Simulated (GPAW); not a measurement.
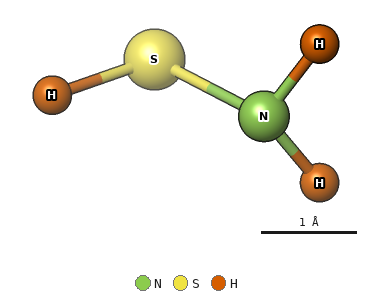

**Figure 1.** The input geometry (ball-and-stick view, seen at an oblique angle).

**Run report: NH$_{3}$S, property calculation**

System: NH$_{3}$S (Thiohydroxylamine), SMILES NS.
Method: PBE/dzp, RKS, scalar-relativistic datasets (GPAW 26.7.0).

Some settings of this run were made unusual or wrong on purpose. The geometry comes from this level: GFN2-xTB.

## The input (run.py)
```python
import numpy as np
from ase import Atoms
from ase.units import Bohr, Debye
from gpaw import GPAW

positions_bohr = np.array(
              [[ -0.307572,  -0.958847,  -0.437850],
               [  0.317984,   1.803498,   1.153357],
               [  0.028421,  -2.457948,   0.709460],
               [ -2.146710,  -0.991577,  -0.981165],
               [  2.107876,   2.604874,  -0.443821]])
molecule = Atoms('NSHHH', positions=positions_bohr * Bohr)
molecule.center(vacuum=4.5)

gpaw_calc = GPAW(mode='lcao',
                 basis='dzp',
                 h=0.2,
                 xc='PBE',
                 occupations={'name': 'fermi-dirac', 'width': 2.0},
                 maxiter=65,
                 txt='-')
molecule.calc = gpaw_calc

energy = molecule.get_potential_energy()
print(f'Energy: {energy:.5f} eV')
forces = molecule.get_forces()
print('Forces (eV/Ang)')
for symbol, f in zip(molecule.symbols, forces):
    print(f'{symbol:2} {f[0]:9.4f} {f[1]:9.4f} {f[2]:9.4f}')
dipole = molecule.get_dipole_moment() / Debye
print(f'Dipole: {np.linalg.norm(dipole):.3f} D')
homo, lumo = gpaw_calc.get_homo_lumo()
print(f'HOMO                    {homo:.3f} eV')
print(f'LUMO: {lumo:.3f} eV')
print(f'Gap = {lumo - homo:.3f} eV')
```

Machine: 1 thread of AMD EPYC (Zen 3), 189 GiB of memory available, shared host.

Run as:
```bash
python run.py > run.log
```

## Log
```
__  _  _
 | _ |_)|_||  |
 |__||  | ||/\| - 26.7.0

units:  Angstrom and eV
cores:  1
OpenMP: False

Versions:
  Python: 3.12.14
  ASE:    3.29.0
  Numpy:  2.5.5
  Scipy:  1.18.1
  Libxc:  7.0.0

Input parameters:
  mode=LCAO(),
  basis={'default': 'dzp'},
  h=0.2,
  maxiter=65,
  occupations=Occupations(name='fermi-dirac', width=2.0),
  xc=XC(name='PBE')
        .---------------------------.
       /|                           |
      / |                           |
     /  |                           |
    /   |                           |
   /    |                           |
  /     |                           |
 *      |                           |
 |      |          S                |
 |      |             H             |
 |      |         H                 |
 |      |      H                    |
 |      .---------------------------.
 |     /                           /
 |    /                           /
 |   /                           /
 |  /                           /
 | /                           /
 |/                           /
 *---------------------------*

Atoms  # Å, Bohr magnetons
|   | symbol |        x |        y |        z |    initial magnetic moments |
|---|--------|----------|----------|----------|-----------------------------|
| 0 |      N | 5.473230 | 5.293290 | 4.787510 | ( 0.0000,  0.0000,  0.0000) |
| 1 |      S | 5.804260 | 6.755060 | 5.629540 | ( 0.0000,  0.0000,  0.0000) |
| 2 |      H | 5.651030 | 4.500000 | 5.394640 | ( 0.0000,  0.0000,  0.0000) |
| 3 |      H | 4.500000 | 5.275970 | 4.500000 | ( 0.0000,  0.0000,  0.0000) |
| 4 |      H | 6.751430 | 7.179130 | 4.784350 | ( 0.0000,  0.0000,  0.0000) |

Unit cell  # Å
| periodic |         x |         y |         z |   lengths |    angles |
|----------|-----------|-----------|-----------|-----------|-----------|
|       no | 11.251430 |  0.000000 |  0.000000 | 11.251430 | 90.000000 |
|       no |  0.000000 | 11.679130 |  0.000000 | 11.679130 | 90.000000 |
|       no |  0.000000 |  0.000000 | 10.129540 | 10.129540 | 90.000000 |

Number of symmetries: 1
Symmetry operations  # r_c * U_cc + t_c -> r_c
|   | kind |            matrix            |
|---|------|------------------------------|
| 0 |  E   |  1, 0, 0,  0, 1, 0,  0, 0, 1 |

BZ-sampling:
  Number of BZ points: 1
  Number of IBZ points: 1

  Monkhorst-Pack size: [1, 1, 1]
  Monkhorst-Pack shift: [0, 0, 0]

K-points  # in reciprocal-cell coordinates
|   |                                coordinates |     weight |
|---|--------------------------------------------|------------|
| 0 | (  0.00000000,   0.00000000,   0.00000000) | 1.00000000 |

basis functions: 41
Spin-components: 1 (collinear spins)
Bands:           11
Projectors:      19
Spin-degeneracy: 2
Datatype:        <class 'float'>

  Storage: CPU
  Wave functions: 3_608 bytes (3_608 per core)

Parallelization:
  kpt:    1
  domain: 1
  band:   1

Density:
  Valence electrons: 14.0
  Components: 1
  Grid points: [56 60 52]
  Charge: 0.0  # |e|

Potential:
  Grid points: [56 60 52]

species:
  N:
    name:    Nitrogen
    Z:       7.0
    valence: 5
    core:    2
    charge:  0.0  # [|e|]
    file:    N.PBE.gz
    compensation charges:
      type: gauss
      rc: 0.18  # [Å]
      lmax: 2
    cutoffs:
      filter: 1.11  # [Å]
      core: 0.96  # [Å]
    projectors
    | kind |    occ | energy [eV] | rcut [Å] |
    |------|--------|-------------|----------|
    |   2s |  2.000 |     -18.583 |    0.603 |
    |   2p |  3.000 |      -7.089 |    0.529 |
    |    s |        |       8.629 |    0.603 |
    |    p |        |      20.123 |    0.529 |
    |    d |        |       0.000 |    0.577 |

    LCAO basis set for N:
      Name: dzp
      File: N.dzp.basis.gz
      Number of radial functions: 5
      Number of spherical harmonics: 13
        l=0, rc=4.8594 Bohr: 2s-sz confined orbital
        l=1, rc=6.0625 Bohr: 2p-sz confined orbital
        l=0, rc=2.6094 Bohr: 2s-dz split-valence wave
        l=1, rc=3.2656 Bohr: 2p-dz split-valence wave
        l=2, rc=6.0625 Bohr: d-type Gaussian polarization
      Number of RI-basis functions 0

  S:
    name:    Sulfur
    Z:       16.0
    valence: 6
    core:    10
    charge:  0.0  # [|e|]
    file:    S.PBE.gz
    compensation charges:
      type: gauss
      rc: 0.24  # [Å]
      lmax: 2
    cutoffs:
      filter: 1.77  # [Å]
      core: 1.66  # [Å]
    projectors
    | kind |    occ | energy [eV] | rcut [Å] |
    |------|--------|-------------|----------|
    |   3s |  2.000 |     -17.254 |    0.974 |
    |   3p |  4.000 |      -7.008 |    0.979 |
    |    s |        |       9.957 |    0.974 |
    |    p |        |      20.203 |    0.979 |
    |    d |        |       0.000 |    0.900 |

    LCAO basis set for S:
      Name: dzp
      File: S.dzp.basis.gz
      Number of radial functions: 5
      Number of spherical harmonics: 13
        l=0, rc=5.5156 Bohr: 3s-sz confined orbital
        l=1, rc=6.9375 Bohr: 3p-sz confined orbital
        l=0, rc=3.0469 Bohr: 3s-dz split-valence wave
        l=1, rc=3.9375 Bohr: 3p-dz split-valence wave
        l=2, rc=6.9375 Bohr: d-type Gaussian polarization
      Number of RI-basis functions 0

  H:
    name:    Hydrogen
    Z:       1.0
    valence: 1
    core:    0
    charge:  0.0  # [|e|]
    file:    H.PBE.gz
    compensation charges:
      type: gauss
      rc: 0.15  # [Å]
      lmax: 2
    cutoffs:
      filter: 0.85  # [Å]
      core: 0.53  # [Å]
    projectors
    | kind |    occ | energy [eV] | rcut [Å] |
    |------|--------|-------------|----------|
    |   1s |  1.000 |      -6.494 |    0.476 |
    |    s |        |      20.717 |    0.476 |
    |    p |        |       0.000 |    0.476 |

    LCAO basis set for H:
      Name: dzp
      File: H.dzp.basis.gz
      Number of radial functions: 3
      Number of spherical harmonics: 5
        l=0, rc=6.4219 Bohr: 1s-sz confined orbital
        l=0, rc=3.6094 Bohr: 1s-dz split-valence wave
        l=1, rc=6.4219 Bohr: p-type Gaussian polarization
      Number of RI-basis functions 0

Reference energy: -12376.811889  # eV

eigensolver:
  <gpaw.new.lcao.eigensolver.LCAOEigensolver object at 0x7f385635f7d0>
density mixing:
  MSR1-Mixer
  Pratt-step length: 0.05
  Maximum mixing coefficient: 0.75
  Old densities: 10
  SVD Regularization: 0.005
  Good broyden scale: 1.0
  Trust region scale: 1.0
  Backstep threshold: 4.0
  History deletion threshold: 6.0
  Fourier metric: weight=20.0, sigma=0.015

occupation numbers:
  Fermi-Dirac:
    width: 2.0000  # eV

FastPoissonSolver using
    Stencil: 6*3+1=19 point O(h^6) finite-difference Laplacian
    FFT axes: []
    FST axes: [np.int64(2), np.int64(0), np.int64(1)]

xc functional:
  name: PBE with 2 nearest neighbor stencil
interpolation: tri-quintic # 5. degree polynomial

        .---------------------------.
       /|                           |
      / |                           |
     /  |                           |
    /   |                           |
   /    |                           |
  /     |                           |
 *      |                           |
 |      |          S                |
 |      |             H             |
 |      |         H                 |
 |      |      H                    |
 |      .---------------------------.
 |     /                           /
 |    /                           /
 |   /                           /
 |  /                           /
 | /                           /
 |/                           /
 *---------------------------*

Atoms  # Å, Bohr magnetons
|   | symbol |        x |        y |        z |    initial magnetic moments |
|---|--------|----------|----------|----------|-----------------------------|
| 0 |      N | 5.473230 | 5.293290 | 4.787510 | ( 0.0000,  0.0000,  0.0000) |
| 1 |      S | 5.804260 | 6.755060 | 5.629540 | ( 0.0000,  0.0000,  0.0000) |
| 2 |      H | 5.651030 | 4.500000 | 5.394640 | ( 0.0000,  0.0000,  0.0000) |
| 3 |      H | 4.500000 | 5.275970 | 4.500000 | ( 0.0000,  0.0000,  0.0000) |
| 4 |      H | 6.751430 | 7.179130 | 4.784350 | ( 0.0000,  0.0000,  0.0000) |

Unit cell  # Å
| periodic |         x |         y |         z |   lengths |    angles |
|----------|-----------|-----------|-----------|-----------|-----------|
|       no | 11.251430 |  0.000000 |  0.000000 | 11.251430 | 90.000000 |
|       no |  0.000000 | 11.679130 |  0.000000 | 11.679130 | 90.000000 |
|       no |  0.000000 |  0.000000 | 10.129540 | 10.129540 | 90.000000 |

Number of symmetries: 1
Symmetry operations  # r_c * U_cc + t_c -> r_c
|   | kind |            matrix            |
|---|------|------------------------------|
| 0 |  E   |  1, 0, 0,  0, 1, 0,  0, 0, 1 |

BZ-sampling:
  Number of BZ points: 1
  Number of IBZ points: 1

  Monkhorst-Pack size: [1, 1, 1]
  Monkhorst-Pack shift: [0, 0, 0]

K-points  # in reciprocal-cell coordinates
|   |                                coordinates |     weight |
|---|--------------------------------------------|------------|
| 0 | (  0.00000000,   0.00000000,   0.00000000) | 1.00000000 |

basis functions: 41
Spin-components: 1 (collinear spins)
Bands:           11
Projectors:      19
Spin-degeneracy: 2
Datatype:        <class 'float'>

  Storage: CPU
  Wave functions: 3_608 bytes (3_608 per core)

Parallelization:
  kpt:    1
  domain: 1
  band:   1

Density:
  Valence electrons: 14.0
  Components: 1
  Grid points: [56 60 52]
  Charge: 0.0  # |e|

Potential:
  Grid points: [56 60 52]

species:
  N:
    name:    Nitrogen
    Z:       7.0
    valence: 5
    core:    2
    charge:  0.0  # [|e|]
    file:    N.PBE.gz
    compensation charges:
      type: gauss
      rc: 0.18  # [Å]
      lmax: 2
    cutoffs:
      filter: 1.11  # [Å]
      core: 0.96  # [Å]
    projectors
    | kind |    occ | energy [eV] | rcut [Å] |
    |------|--------|-------------|----------|
    |   2s |  2.000 |     -18.583 |    0.603 |
    |   2p |  3.000 |      -7.089 |    0.529 |
    |    s |        |       8.629 |    0.603 |
    |    p |        |      20.123 |    0.529 |
    |    d |        |       0.000 |    0.577 |

    LCAO basis set for N:
      Name: dzp
      File: N.dzp.basis.gz
      Number of radial functions: 5
      Number of spherical harmonics: 13
        l=0, rc=4.8594 Bohr: 2s-sz confined orbital
        l=1, rc=6.0625 Bohr: 2p-sz confined orbital
        l=0, rc=2.6094 Bohr: 2s-dz split-valence wave
        l=1, rc=3.2656 Bohr: 2p-dz split-valence wave
        l=2, rc=6.0625 Bohr: d-type Gaussian polarization
      Number of RI-basis functions 0

  S:
    name:    Sulfur
    Z:       16.0
    valence: 6
    core:    10
    charge:  0.0  # [|e|]
    file:    S.PBE.gz
    compensation charges:
      type: gauss
      rc: 0.24  # [Å]
      lmax: 2
    cutoffs:
      filter: 1.77  # [Å]
      core: 1.66  # [Å]
    projectors
    | kind |    occ | energy [eV] | rcut [Å] |
    |------|--------|-------------|----------|
    |   3s |  2.000 |     -17.254 |    0.974 |
    |   3p |  4.000 |      -7.008 |    0.979 |
    |    s |        |       9.957 |    0.974 |
    |    p |        |      20.203 |    0.979 |
    |    d |        |       0.000 |    0.900 |

    LCAO basis set for S:
      Name: dzp
      File: S.dzp.basis.gz
      Number of radial functions: 5
      Number of spherical harmonics: 13
        l=0, rc=5.5156 Bohr: 3s-sz confined orbital
        l=1, rc=6.9375 Bohr: 3p-sz confined orbital
        l=0, rc=3.0469 Bohr: 3s-dz split-valence wave
        l=1, rc=3.9375 Bohr: 3p-dz split-valence wave
        l=2, rc=6.9375 Bohr: d-type Gaussian polarization
      Number of RI-basis functions 0

  H:
    name:    Hydrogen
    Z:       1.0
    valence: 1
    core:    0
    charge:  0.0  # [|e|]
    file:    H.PBE.gz
    compensation charges:
      type: gauss
      rc: 0.15  # [Å]
      lmax: 2
    cutoffs:
      filter: 0.85  # [Å]
      core: 0.53  # [Å]
    projectors
    | kind |    occ | energy [eV] | rcut [Å] |
    |------|--------|-------------|----------|
    |   1s |  1.000 |      -6.494 |    0.476 |
    |    s |        |      20.717 |    0.476 |
    |    p |        |       0.000 |    0.476 |

    LCAO basis set for H:
      Name: dzp
      File: H.dzp.basis.gz
      Number of radial functions: 3
      Number of spherical harmonics: 5
        l=0, rc=6.4219 Bohr: 1s-sz confined orbital
        l=0, rc=3.6094 Bohr: 1s-dz split-valence wave
        l=1, rc=6.4219 Bohr: p-type Gaussian polarization
      Number of RI-basis functions 0

Reference energy: -12376.811889  # eV

eigensolver:
  <gpaw.new.lcao.eigensolver.LCAOEigensolver object at 0x7f38562298b0>
density mixing:
  MSR1-Mixer
  Pratt-step length: 0.05
  Maximum mixing coefficient: 0.75
  Old densities: 10
  SVD Regularization: 0.005
  Good broyden scale: 1.0
  Trust region scale: 1.0
  Backstep threshold: 4.0
  History deletion threshold: 6.0
  Fourier metric: weight=20.0, sigma=0.015

occupation numbers:
  Fermi-Dirac:
    width: 2.0000  # eV

FastPoissonSolver using
    Stencil: 6*3+1=19 point O(h^6) finite-difference Laplacian
    FFT axes: []
    FST axes: [np.int64(2), np.int64(0), np.int64(1)]

xc functional:
  name: PBE with 2 nearest neighbor stencil
interpolation: tri-quintic # 5. degree polynomial

Initialization done in: 14.126 s

convergence criteria:
- Maximum [total energy] change in last 3 cyles: 0.0005 eV / valence electron
- Maximum integral of absolute [dens]ity change: 0.0001 electrons / valence electron
- Maximum integral of absolute [eigenst]ate change: 4e-08 eV^2 / valence electron
maximum number of iterations: 65

SCF iterations
|iter     |     time |      energy | eigst |  dens |
|---------|----------|-------------|-------|-------|
|iter:   1| 00:00:15 |  -21.213835 |      c|       |
|iter:   2| 00:00:17 |  -20.918496 |      c| -0.84 |
|iter:   3| 00:00:18 |  -20.069304 |      c| -0.89 |
|iter:   4| 00:00:19 |  -20.033250 |      c| -1.38 |
|iter:   5| 00:00:21 |  -20.002929 |      c| -1.73 |
|iter:   6| 00:00:22 |  -20.003248 |      c| -2.45 |
|iter:   7| 00:00:24 |  -20.003376c|      c| -2.99 |
|iter:   8| 00:00:26 |  -20.003466c|      c| -3.75 |
|iter:   9| 00:00:28 |  -20.003495c|      c| -4.43c|

Converged in 9 steps
SCF loop duration: 13.430 s (1.492 s/step)
Energy contributions relative to reference atoms: (reference = -12376.811889)

Energy contributions:
  Kinetic:          29.925800
  Coulomb:         -25.387445
  Zero:              0.324680
  External:          0.000000
  Xc:              -19.836499
  Entropy:         -10.060065
  Spinorbit:         0.000000
  ----------------------------
  Free energy:     -25.033528
  Extrapolated:    -20.003495

dipole moment: (-0.083286, -0.087822, 0.031066)  # |e|*Ang

Fermi level: -3.423
Eigenvalues  # (at kpt = [0.000, 0.000, 0.000])
| band index |      eig [eV] | occ [0-2] |
|------------|---------------|-----------|
|          0 |       -22.909 |     2.000 |
|          1 |       -17.638 |     1.998 |
|          2 |       -12.745 |     1.981 |
|          3 |       -11.318 |     1.962 |
|          4 |       -10.086 |     1.931 |
|          5 |        -6.634 |     1.666 |
|          6 |        -6.273 |     1.612 |
|          7 |        -0.780 |     0.421 |
|          8 |         0.787 |     0.217 |
|          9 |         1.862 |     0.133 |
|         10 |         2.985 |     0.078 |

Gap: 5.493 eV
Transition (v -> c):
  (s=0, k=0, n=6, [0.00, 0.00, 0.00]) -> (s=0, k=0, n=7, [0.00, 0.00, 0.00])
No difference between direct/indirect transitions
vacuum-level: 0.000  # V
Energy: -20.00350 eV

Forces  # eV/Ang
|        x |        y |        z |
|----------|----------|----------|
|  1.14274 | -0.70784 | -2.02840 |  # N    0
| -1.44800 |  1.87962 |  3.43671 |  # S    1
|  0.49779 | -1.81304 |  1.21109 |  # H    2
| -2.08072 | -0.08322 | -0.80478 |  # H    3
|  2.05777 |  0.83852 | -1.91682 |  # H    4

Force computation time: 0.420  # s
Forces (eV/Ang)
N     1.1427   -0.7078   -2.0284
S    -1.4480    1.8796    3.4367
H     0.4978   -1.8130    1.2111
H    -2.0807   -0.0832   -0.8048
H     2.0578    0.8385   -1.9168
Dipole: 0.600 D
HOMO                    -6.273 eV
LUMO: -0.780 eV
Gap = 5.493 eV
```

## Outcome

```json
{"quantity": "outcome", "value": "converged"}
{"quantity": "energy relative to the program's reference atoms", "value": "−20.0035 eV"}
{"quantity": "basis functions", "value": "41"}
{"quantity": "largest force", "value": "4.176 eV/Å"}
{"quantity": "HOMO", "value": "−6.27 eV"}
{"quantity": "LUMO", "value": "−0.78 eV"}
{"quantity": "dipole moment", "value": "0.60 D"}
{"quantity": "wall time", "value": "31 s"}
{"quantity": "peak memory", "value": "0.45 GiB"}
```

## What went wrong

Some settings of this run were drawn to be unusual or wrong (smear set to fermi-dirac; width set to 2.0). It converged; results that depend on the unusual settings are not reference values. Further notes kept with the run: fractional occupations.
